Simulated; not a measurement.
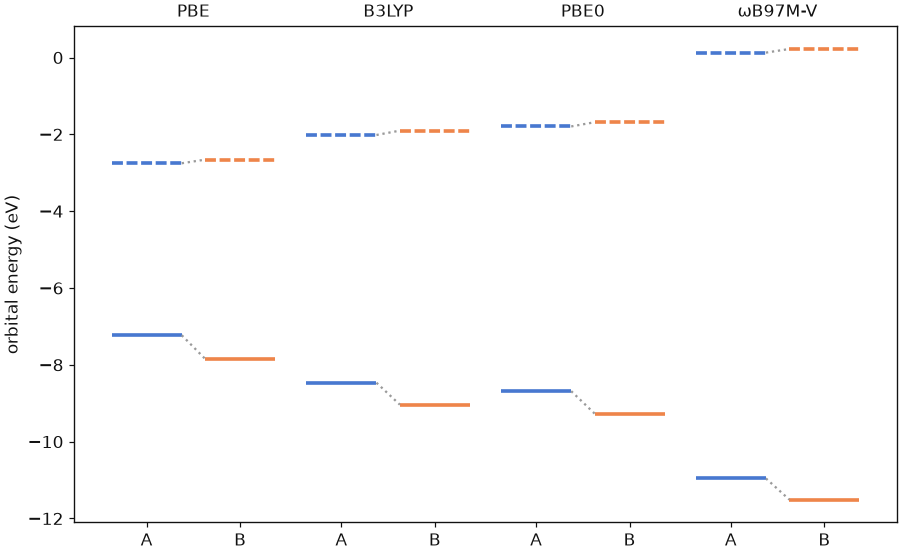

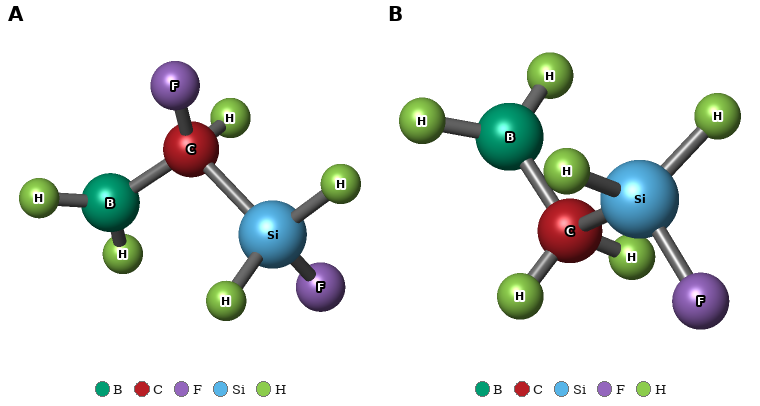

One change: A, CH₅BF₂Si (SMILES B[C@@H](F)[SiH2]F), becomes B, CH₆BFSi (SMILES BC[SiH2]F). F on C is replaced by H. HOMO (solid) and LUMO (dashed) computed in def2-TZVPP at PBE0-D4/def2-TZVP geometries, both minima by their frequencies, gas phase. Empty levels above zero depend strongly on the basis.

What does the change do to HOMO and LUMO?

Answer. PBE: the HOMO falls by 0.61 eV, the LUMO rises by 0.09 eV, and the separation goes from 4.48 to 5.19 eV. B3LYP: the HOMO falls by 0.57 eV, the LUMO rises by 0.11 eV, and the separation goes from 6.45 to 7.13 eV. PBE0: the HOMO falls by 0.58 eV, the LUMO rises by 0.11 eV, and the separation goes from 6.89 to 7.58 eV. ωB97M-V: the HOMO falls by 0.55 eV, the LUMO rises by 0.09 eV, and the separation goes from 11.09 to 11.73 eV.

Do the functionals agree on the effect?

Answer. They agree on the direction for both levels; the HOMO shift lies between −0.61 and −0.55 eV and the LUMO shift between 0.09 and 0.11 eV, while the separations themselves differ by up to 6.6 eV between functionals.

Caveats: one conformer of each flexible molecule.
